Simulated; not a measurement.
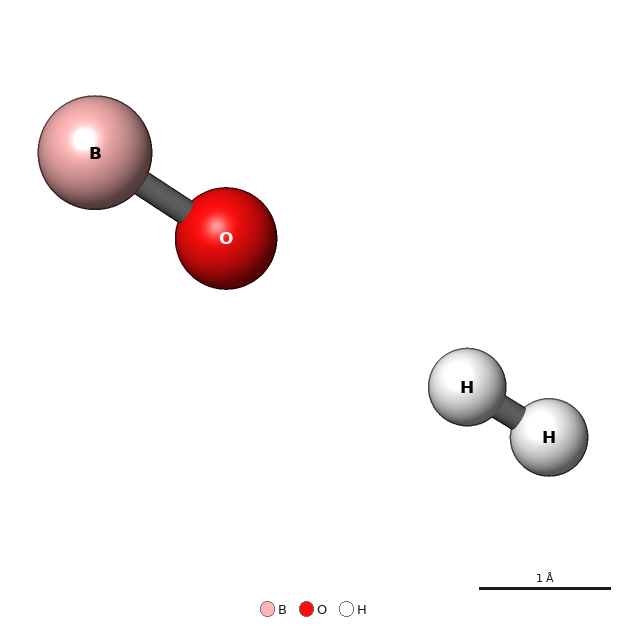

The picture shows a molecular structure as a ball-and-stick model. Every bond is drawn as one stick, whatever its order.

State: charge −1, singlet. The computed structure is the end point of a PBE0-D4/def2-TZVPD optimisation. No frequency run is at hand to confirm it as a minimum.

Describe the molecule.

It has 4 atoms: 1 boron, 2 hydrogen and 1 oxygen (BH2O(-)). Judged by distances it falls into 2 fragments: BO, H2. The point group is C∞v. All atoms lie on one line.

The PBE0-D4/def2-TZVPD run behind this (4 atoms in its input) took 3.3 s of wall time on 2 threads of Arm Neoverse V1. The host was shared with other jobs. The program was a development build.
